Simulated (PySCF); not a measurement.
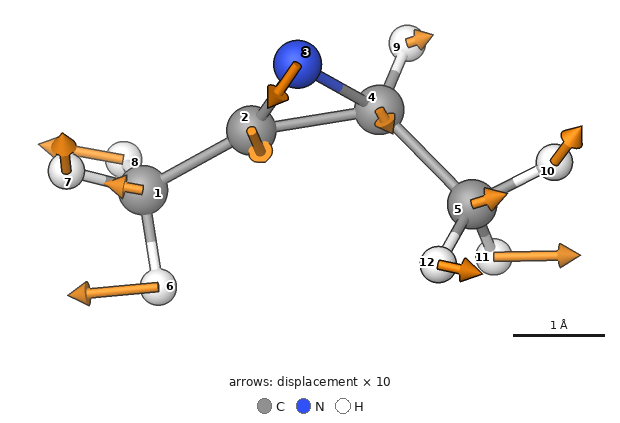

This is a relaxation of C$_{4}$H$_{7}$N. The starting structure is drawn; orange arrows show the displacements, 10 times their true length. The two geometries are superimposed by the best rigid fit.

The picture is a ball-and-stick view, seen at a tilt.

The start comes from GFN2-xTB.

Level of theory: PBE0-D3(BJ)/def2-SVP geometry optimisation, gas phase in PySCF 2.14.0, density-fitted response routines. 

Question: Which element moves most?

Answer: Hydrogen: up to 0.11 Å, against 0.07 Å for carbon.

Question: What did the optimiser do to the structure, and how much energy did it gain?

Answer: H6 moves most after the best rigid fit: 0.11 Å. By element the largest moves are H 0.11 Å, C 0.07 Å, N 0.07 Å. Among the contacts that change: N3–C4 1.503 → 1.519 Å, C1–C2 1.457 → 1.471 Å, C1–H6 1.090 → 1.101 Å, C2–C4 1.454 → 1.449 Å. Bond angles that change, for instance: C1–C2–N3 146.9° → 140.7°, C1–C2–C4 146.2° → 151.4°. After 3 geometry steps the energy has fallen by 5.13 kJ/mol. The largest force component goes from 0.87 to 0.018 eV/Å. The run took about 13 core-seconds on a shared host.
